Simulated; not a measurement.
Geometry relaxation, with input and output: Ge

Ge (1 atom in the cell), computed with DFT, PBE, PAW with the program's default frozen-core files, scalar-relativistic, no spin polarisation.

Its volume is 0.68 times that of the source entry. It belongs to a series of runs on one base structure; here: shape and atoms relaxed at 0.68 of the volume.

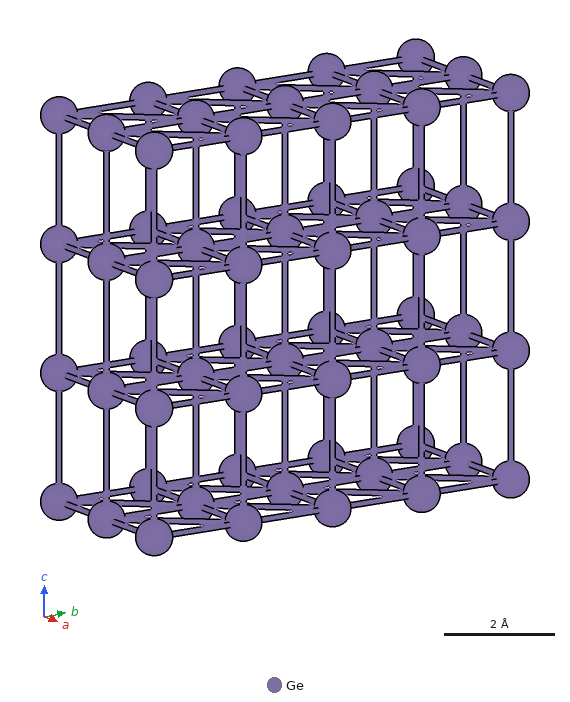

**Figure 1.** The input geometry (ball-and-stick view of the cell of the calculation, repeated 2 × 4 × 3, seen slightly off an axis). Near neighbours in the crystal (not all of them lie inside the picture): Ge has 8 Ge at 2.37 to 2.53 Å.

**The input**
```yaml
crystal:
  lattice:
    - [2.5326902425, 0.0, 0.0]
    - [-1.2663451212, 2.19337409, 0.0]
    - [0.0, 0.0, 2.3735184663]
  atoms:
    - { symbol: Ge, position: [0.0, 0.0, 0.0] }
kpoints:
  mp_grid: { grid: [17, 17, 15] }
scf:
  occupations: { method: fermi_dirac, width: 0.1 }
hamiltonian:
  xc: pbe
  pseudopotentials: { kind: paw }
output:
  forces: true
  stress: true
  write_density: true
  write_potential: true
  elf: true
  volumetric_format: npy
relax:
  f_tol: 0.005
  max_steps: 30
  cell: { stress_tol: 0.23, fix: [volume] }
```

Run on 1 thread of Intel Xeon (Granite Rapids), 64 GiB of memory available, shared host.

Launched with:
```bash
dft run input.yaml --threads 1 --pin off --max-ram 2048MiB --backend cpu --events-out ev --progress --plain --runs-dir out
```

**What the program printed**
```
Engine: dft, x86_64-unknown-linux-gnu
Pseudopotentials: kind: paw
Pseudopotential: Ge, paw, valence charge 14, recommended cutoff 420 eV (normal), Ge.paw
Functional definition: PBE
  parameter kappa = 0.804
  parameter beta = 0.06672455060314922
  exchange = pbe_x(kappa = kappa, mu = beta*pi^2/3)
  correlation = pbe_c(beta = beta)
Crystal: 1 atoms, lattice volume = 13.185 Å³
Basis set: ecut = 420 eV, 253 PW (Γ), exchange–correlation on 36×36×32 points (8 copies of the dense FFT grid, shifted against one another)
Bands: 11, of which v1, the nominal top of the filled ones, is band 7 counted from 1 (6 counted from 0)
Symmetry: 24 space group operations
Space group: P6/mmm (ITA 191), of the structure as read, at distance tolerance 2.4e-5 Å
k-points: 264 of 4335
Non-local potential: Ge, projectors of the file, l = 0: 2, l = 1: 2, l = 2: 3, l = 3: 1
PAW form: soft (Blöchl's): semilocal exchange-correlation on the pseudo side does not see the compensation charge
PAW one-centre angular grid: Ge, 590 points (default); XC on 64 Gauss nodes
Initial density: superposition of atomic densities (neutral atoms: chi_scale 0, normalization atom), corrected by the library's trained network
Initial wavefunctions: pseudopotential atomic-orbital guess
Functional: x = pbe(κ = 0.804, μ = 0.2195149727645171), c = pbe(β = 0.06672455060314922)
SCF iter   1: F=—  HF=-4293.914191 eV  |F-HF|=—  |Δ(HF+E_count)|=         —  Δρ=3.67e-3  dr2=1.56e-3  ethr=1.77e-3  ⟨swp⟩=5.0  Hψ=15587  notcnv=0
preconditioner: auto → none  [metal: Δε(μ)=0.054 eV  Ē_g=29.809 eV  σ=0.100 eV  W_gap=0.13  n_scr=2 (ndim 8)  ℏωp=38.3 eV  f_vac=0.000  D(μ)=0.33/eV (n_scr^D=0)  sad-step TF]
SCF iter   2: F=—  HF=-4293.913847 eV  |F-HF|=—  |Δ(HF+E_count)|=   3.44e-4  Δρ=2.30e-3  dr2=7.06e-4  ethr=1.12e-5  ⟨swp⟩=1.0  Hψ=5016  notcnv=0
SCF iter   3: F=—  HF=-4293.913735 eV  |F-HF|=—  |Δ(HF+E_count)|=   1.11e-4  Δρ=1.22e-3  dr2=9.54e-5  ethr=5.04e-6  ⟨swp⟩=2.0  Hψ=4706  notcnv=0
SCF iter   4: F=—  HF=-4293.913599 eV  |F-HF|=—  |Δ(HF+E_count)|=   1.36e-4  Δρ=3.25e-4  dr2=7.24e-6  ethr=6.81e-7  ⟨swp⟩=2.0  Hψ=4660  notcnv=0
SCF iter   5: F=—  HF=-4293.913594 eV  |F-HF|=—  |Δ(HF+E_count)|=   5.25e-6  Δρ=1.19e-4  dr2=8.46e-7  ethr=5.17e-8  ⟨swp⟩=2.0  Hψ=4730  notcnv=0
SCF iter   6: F=—  HF=-4293.913593 eV  |F-HF|=—  |Δ(HF+E_count)|=   8.99e-7  Δρ=4.32e-5  dr2=1.09e-7  ethr=6.04e-9  ⟨swp⟩=2.0  Hψ=4277  notcnv=0
SCF iter   7: F=-4293.913593 eV  HF=-4293.913593 eV  |F-HF|=1.25e-8  |Δ(HF+E_count)|=   1.22e-7  Δρ=9.34e-6  dr2=4.88e-9  ethr=7.14e-10  ⟨swp⟩=7.0  Hψ=14559  notcnv=0
SCF 1 converged in 7 iterations: F = -4293.913593 eV  dr2 = 4.88e-9
  greatest PAW one-centre occupation: 0.998 electrons in one spin orbital (limit 2), on the Ge atom at site 0 (counted from 0), in its partial waves of l = 2
relax step   1: F+E_penalty+E_count = -4293.91359284 eV  Δ(F+E_penalty+E_count) = +0.000e0 eV  max|allowed force component| = 0.000e0 eV/Å  Δτ_max = 0.0000 Å  P = +61.558 GPa  Ω = 13.185 Å³  fix = [volume]  reactions: volume +61.558 GPa  (7 SCF iters, dr2 threshold 1.00e-7 eV, accepted)
Initial density: handed on by an earlier stage of this run
Initial wavefunctions: those handed on with the density
iter 1 solved again at ethr=9.92e-9 eV; its pass at ethr=3.10e-3 eV (dr2=1.39e-6 eV) is discarded
SCF iter   1: F=—  HF=-4293.913664 eV  |F-HF|=—  |Δ(HF+E_count)|=         —  Δρ=1.12e-4  dr2=1.65e-6  ethr=9.92e-9  ⟨swp⟩=2.0  Hψ=21562  notcnv=0
preconditioner: auto → none  [metal: Δε(μ)=0.039 eV  Ē_g=29.817 eV  σ=0.100 eV  W_gap=0.10  n_scr=2 (ndim 8)  ℏωp=38.3 eV  f_vac=0.000  D(μ)=0.34/eV (n_scr^D=0)]
SCF iter   2: F=—  HF=-4293.913666 eV  |F-HF|=—  |Δ(HF+E_count)|=   1.47e-6  Δρ=4.09e-5  dr2=1.84e-7  ethr=9.92e-9  ⟨swp⟩=1.9  Hψ=3695  notcnv=0
SCF iter   3: F=-4293.913666 eV  HF=-4293.913666 eV  |F-HF|=5.25e-9  |Δ(HF+E_count)|=   2.75e-8  Δρ=7.00e-6  dr2=2.86e-9  ethr=7.14e-10  ⟨swp⟩=6.9  Hψ=14158  notcnv=0
SCF 2 converged in 3 iterations: F = -4293.913666 eV  dr2 = 2.86e-9
relax step   2: F+E_penalty+E_count = -4293.91366560 eV  Δ(F+E_penalty+E_count) = -7.275e-5 eV  max|allowed force component| = 0.000e0 eV/Å  Δτ_max = 0.0000 Å  P = +61.549 GPa  Ω = 13.185 Å³  energy of the carried Pulay correction = +2.206e-8 eV  fix = [volume]  reactions: volume +61.549 GPa  (3 SCF iters, dr2 threshold 1.00e-7 eV, accepted)
Initial wavefunctions: pseudopotential atomic-orbital guess (no wavefunctions were taken with the density)
iter 1 solved again at ethr=7.72e-8 eV; its pass at ethr=3.10e-3 eV (dr2=1.08e-5 eV) is discarded
SCF iter   1: F=—  HF=-4293.913662 eV  |F-HF|=—  |Δ(HF+E_count)|=         —  Δρ=7.76e-6  dr2=3.62e-9  ethr=7.72e-8  ⟨swp⟩=2.2  Hψ=22692  notcnv=0
SCF iter   2: F=—  HF=-4293.913664 eV  |F-HF|=—  |Δ(HF+E_count)|=   1.93e-6  Δρ=2.78e-6  dr2=2.71e-10  ethr=2.58e-11  ⟨swp⟩=2.0  Hψ=4777  notcnv=0
SCF iter   3: F=-4293.913664 eV  HF=-4293.913664 eV  |F-HF|=1.47e-10  |Δ(HF+E_count)|=  1.96e-10  Δρ=1.43e-6  dr2=6.50e-11  ethr=1.51e-12  ⟨swp⟩=5.1  Hψ=11756  notcnv=0
SCF 3 converged in 3 iterations: F = -4293.913664 eV  dr2 = 6.50e-11
relax step   3: F+E_penalty+E_count = -4293.91366430 eV  Δ(F+E_penalty+E_count) = +1.292e-6 eV  max|allowed force component| = 0.000e0 eV/Å  Δτ_max = 0.0000 Å  P = +61.549 GPa  Ω = 13.185 Å³  fix = [volume]  reactions: volume +61.549 GPa  stress off target by 1.51e-1 GPa on what of the cell is left free  SCF on the basis re-selected at this cell (its energy is not comparable with the rows above)  (3 SCF iters)
```

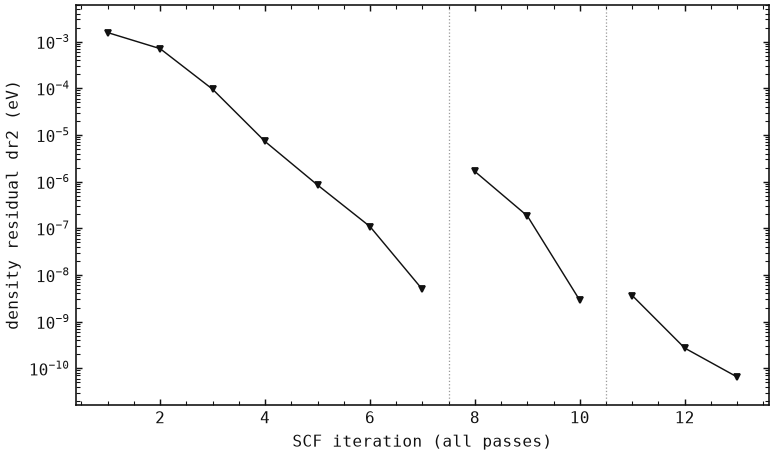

**Figure 2.** Convergence of the self-consistent field: density residual dr2 against the SCF iteration. The dotted lines part the SCF passes of the relaxation: geometry steps, rejected trials and re-solves on a re-selected basis. The passes take 7, 3 and 3 iterations.

```
basis re-selected at this cell: Δ(F+E_penalty+E_count) = +1.292e-6 eV, ΔP = +0.000 GPa vs the last step (what re-selecting the basis moved, of the pressure what is left beyond the Pulay correction that the steps carried, after the strain that the cell walked since its last selection, with what the two solves' SCF thresholds leave and, on support functions, any second-order correction that the steps lacked; it is no measure of the basis error at this ecutwfc). This SCF's stress stands 1.51e-1 GPa from its target on what of the cell is left free (relax.cell.stress_tol is 2.30e-1 GPa) and its largest allowed force component is 0.00e0 eV/Å (relax.f_tol is 5.00e-3 eV/Å): within both
SCF converged after 3 iterations
Free energy (F): -4293.913664 eV
Harris-Foulkes:  -4293.913664 eV  (|F-HF|=1.47e-10)
Internal energy: -4293.902592 eV  (E = F + TS)
E sigma→0 (E₀):  -4293.908128 eV
Entropy (-TS):   -0.011072 eV (-11.072 meV/atom)
Fermi energy:    17.530882 eV
--- Per-component energies (eV) ---
  E_band       = -33.569815
  E_kinetic    = 117.615371
  E_local      = -1858.071612  (includes V_loc(G=0)·N_el)
  E_nonlocal   = 419.272336
  E_hartree    = 833.965590
  E_xc         = -78.770676
  E_vxc        = -68.891166  (∫ρ·V_xc dr)
  E_paw        = -2019.154968  (= ΣΔE_a)
  E_vpaw       = -311.426132  (= ΣTr[D̂ρ^β])
  E_aug_tail   = 0.000229  (compensation charges beyond the density's cutoff)
  E_ewald      = -1708.758862
  E_smearing   = -0.011072  (= −TS)
  E_closure    = 0.000000  (closes the sum)
  Σ components = -4293.913664   (vs F -4293.913664, Δ=0.00e0)
--- Forces (eV/Å), atoms counted from 1 ---
  atom   1  Ge     0.00000000     0.00000000     0.00000000
  max |Σ_I F_I| component: 2.37e-30 eV/Å
--- Stress (GPa, compression-positive) ---
       61.624092       0.000000      -0.000000
        0.000000      61.624092       0.000000
       -0.000000       0.000000      61.398164
  P = ⅓ Tr σ = 61.5488 GPa (615.488 kbar)
--- Band table (eV; the first three rows and the last of 264) ---
  k-point 0: bands = ["-8.0593", "-7.7592", "-7.7592", "-7.3938", "-7.3938", "0.6095", "26.2509", "29.1622", "29.1622", "29.3292", "33.9624"]
  k-point 1: bands = ["-8.0372", "-7.7577", "-7.7577", "-7.4024", "-7.4024", "0.7292", "24.2192", "29.2953", "29.2953", "31.3420", "34.0623"]
  k-point 2: bands = ["-7.9752", "-7.7536", "-7.7536", "-7.4266", "-7.4266", "1.0893", "21.2747", "29.6904", "29.6904", "33.9791", "34.3619"]
  k-point 263: bands = ["-7.7896", "-7.7539", "-7.6371", "-7.5651", "-7.2447", "15.3445", "15.9019", "16.9293", "18.4690", "21.9330", "23.1662"]
--- Relaxed structure (2 steps of the walk, 2 accepted, 1 SCFs on fresh bases) ---
  F+E_penalty+E_count = -4293.91366430 eV   max|allowed force component| = 0.000e0 eV/Å   (the final SCF, on the basis selected at the relaxed cell)
  cell:  # Å, volume = 13.1852 Å³
    - [2.5341786267195667, -2.8884521561292233e-11, 0.0]
    - [-1.2670893133347687, 2.1946630684811494, 0.0]
    - [0.0, 0.0, 2.370731235862607]
  atoms:
    - { symbol: Ge, position: [0.0, 0.0, 0.0] }
```

**File rho_z.tsv**
```
# z_ang	rho[e/angstrom^3]
# format = dft-planar-average/11
# lattice	2.534178627	-0.000000000	0.000000000
# lattice	-1.267089313	2.194663068	0.000000000
# lattice	0.000000000	0.000000000	2.370731236
# sites	1
# site	32	0.000000000	0.000000000	0.000000000
0.000000	3.396858e0
0.148171	2.774501e0
0.296341	1.625734e0
0.444512	8.521779e-1
0.592683	5.084593e-1
0.740854	3.629481e-1
0.889024	2.916565e-1
1.037195	2.575529e-1
1.185366	2.458015e-1
1.333536	2.575529e-1
1.481707	2.916565e-1
1.629878	3.629481e-1
1.778048	5.084593e-1
1.926219	8.521779e-1
2.074390	1.625734e0
2.222561	2.774501e0
```

**Trajectory as extended XYZ (Å, eV, eV/Å), 3 frames, from step=1 to step=3**
```
1
Lattice="2.5327 0.0000 0.0000 -1.2663 2.1934 0.0000 0.0000 0.0000 2.3735" Properties=species:S:1:pos:R:3:forces:R:3 step=1 energy=-4293.91359 pressure_GPa=61.56
Ge    0.0000    0.0000    0.0000    0.0000   0.0000   0.0000
1
Lattice="2.5342 0.0000 0.0000 -1.2671 2.1947 0.0000 0.0000 0.0000 2.3707" Properties=species:S:1:pos:R:3:forces:R:3 step=2 energy=-4293.91367 pressure_GPa=61.55
Ge    0.0000    0.0000    0.0000    0.0000   0.0000   0.0000
1
Lattice="2.5342 0.0000 0.0000 -1.2671 2.1947 0.0000 0.0000 0.0000 2.3707" Properties=species:S:1:pos:R:3:forces:R:3 step=3 energy=-4293.91366 pressure_GPa=61.55
Ge    0.0000    0.0000    0.0000    0.0000   0.0000   0.0000
```

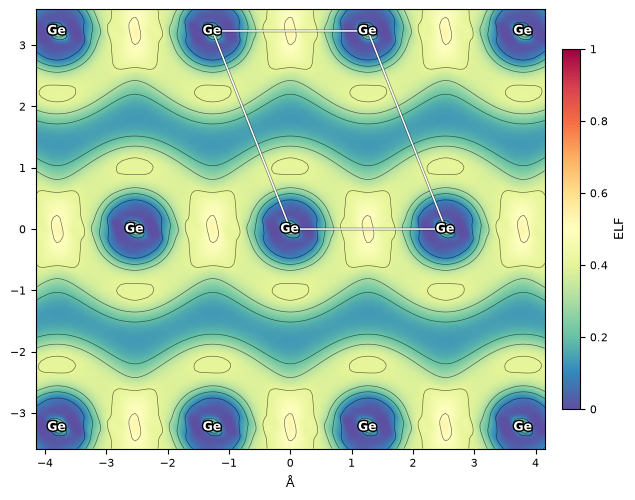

**Figure 3.** ELF on the (101) plane of the conventional cell. Ge–Ge (2.53 Å): the ELF is about 0.55 at the midpoint, which marks metallic bonding. In a PAW calculation such maps are meaningful between the atoms, not at the nuclei.

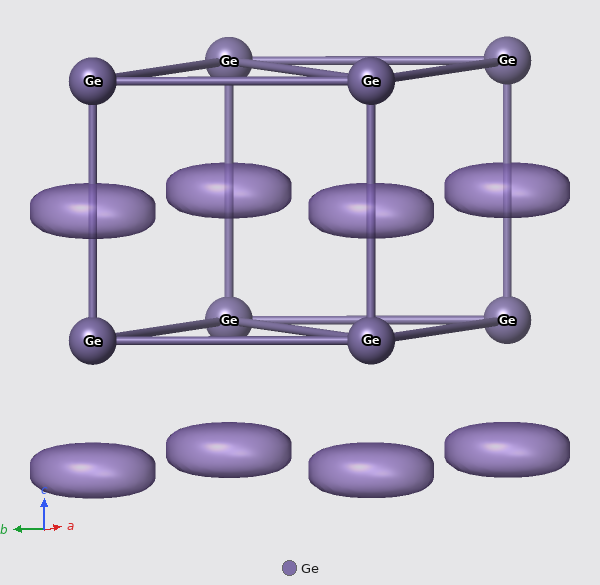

**Figure 4.** Isosurface of the ELF at 0.55 (purple), seen at an oblique angle. Only the valence region is drawn (cores and ρ < 0.01 e/Å³ removed). Sticks mark near contacts. The outline is the cell set on symmetry axes. Profiles from the grid: Ge–Ge (2.37 Å): the ELF peaks at about 0.70 between the atoms. Ge–Ge (2.53 Å): the ELF is about 0.50 at the midpoint, as expected for nearly free electrons, as in a simple metal.

**Summary**

```csv
quantity,value
outcome,converged
space group (tolerance 0.01 Å),P6/mmm (191)
electrons treated,14
free energy,−4293.9137 eV
Fermi energy,17.531 eV
pressure,61.55 GPa
final volume,13.19 Å³
largest force (length of the vector) at the end,under 0.001 eV/Å
final cell,"a = 2.534 Å, b = 2.534 Å, c = 2.371 Å, α = 90.00°, β = 90.00°, γ = 120.00°"
wall time,3.4 s
peak memory,0.4 GiB
```

The cell is under a pressure of 62 GPa at this level, so it is not at its equilibrium volume.
